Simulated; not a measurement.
# Single-point calculation, with input and output: CH₇InO₄ (charge +1)

The run: single-point calculation of CH₇InO₄, charge +1, multiplicity 2. Method and program: UKS M06-2X-d3bjatm/x2c-TZVPPall.

The geometry comes from this level: PBE0-D4/def2-TZVP.

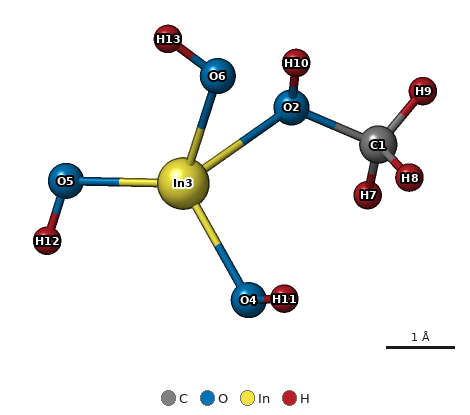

**Figure 1.** The structure as given in the input (ball-and-stick view, seen at a tilt; atoms are numbered from 1 in the order of the input). Sticks mark near contacts. Bond lengths as drawn: C–H 1.09 Å, C–O 1.43 Å, H–O 0.96 to 0.97 Å and In–O 1.98 to 2.30 Å.

The input:
```yaml
crystal:
  periodic: [false, false, false]
  atoms:
    - {symbol: C, position_ang: [1.761233, -0.520692, 0.915009]}
    - {symbol: O, position_ang: [0.715923, 0.443369, 0.820223]}
    - {symbol: In, position_ang: [-0.956043, 0.361585, -0.759369]}
    - {symbol: O, position_ang: [-0.389687, -1.266294, -1.755144]}
    - {symbol: O, position_ang: [-1.086064, 2.114243, -1.670143]}
    - {symbol: O, position_ang: [-1.909681, 0.106054, 1.000313]}
    - {symbol: H, position_ang: [2.451019, -0.327140, 0.096098]}
    - {symbol: H, position_ang: [1.376853, -1.538408, 0.818774]}
    - {symbol: H, position_ang: [2.288121, -0.406459, 1.864332]}
    - {symbol: H, position_ang: [0.044232, 0.302699, 1.512095]}
    - {symbol: H, position_ang: [-0.778692, -2.062504, -1.386265]}
    - {symbol: H, position_ang: [-0.861607, 2.046734, -2.601208]}
    - {symbol: H, position_ang: [-2.635207, 0.712214, 1.160085]}
basis:
  gaussian: {orbitals: x2c-TZVPPall}
total_charge: 1
magnetization: {spin_polarized: true, initial_magnetization: 1}
hamiltonian: {xc: {name: M06-2X}, dispersion: d3bjatm}
output: {forces: true}
```

Launched with:
```bash
dft run in.yaml --threads 4 --pin off --events-out ev --progress --plain --max-ram 11315MiB
```

The program's output:
```
Error: YAML parse error: error: line 21 column 19: hamiltonian.xc: no functional is named "M06-2X"; the names, which are not case-sensitive, are SVWN5, SPW92, PBE, PBE0, PBEsol, revPBE, revPBE0, RPBE, rPW86-PBE, HSE06, wPBEh, LC-wPBE, HISS, HF, BLYP, B3LYP, B3LYP5, BHLYP, CAM-B3LYP, r2SCAN, r2SCANh, r2SCAN0, r2SCAN50, B97, wB97, wB97X, wB97X-V, B97M-V, wB97M-V, B2PLYP, B2GP-PLYP, PBE0-DH, PBE-QIDH
  --> <input>:21:19
   |
19 | total_charge: 1
20 | magnetization: {spin_polarized: true, initial_magnetization: 1}
21 | hamiltonian: {xc: {name: M06-2X}, dispersion: d3bjatm}
   |                   ^ hamiltonian.xc: no functional is named "M06-2X"; the names, which are not case-sensitive, are SVWN5, SPW92, PBE, PBE0, PBEsol, revPBE, revPBE0, RPBE, rPW86-PBE, HSE06, wPBEh, LC-wPBE, HISS, HF, BLYP, B3LYP, B3LYP5, BHLYP, CAM-B3LYP, r2SCAN, r2SCANh, r2SCAN0, r2SCAN50, B97, wB97, wB97X, wB97X-V, B97M-V, wB97M-V, B2PLYP, B2GP-PLYP, PBE0-DH, PBE-QIDH
22 | output: {forces: true}
   |
```

What the run reported:

```tsv
quantity	value
outcome	refused by the program
hardware	4 threads of Arm Neoverse V1, 23 GiB of memory available, shared host
```

Diagnosis:

This input holds a deliberate fault: method. The program refused the input: “YAML parse error: error: line 21 column 19: hamiltonian.xc: no functional is named "M06-2X" …”

Timing: the run behind this (13 atoms in its input) lasted 0.05 s of wall time on 4 threads of Arm Neoverse V1. The machine was shared, so the time is rough. The program was a development build.
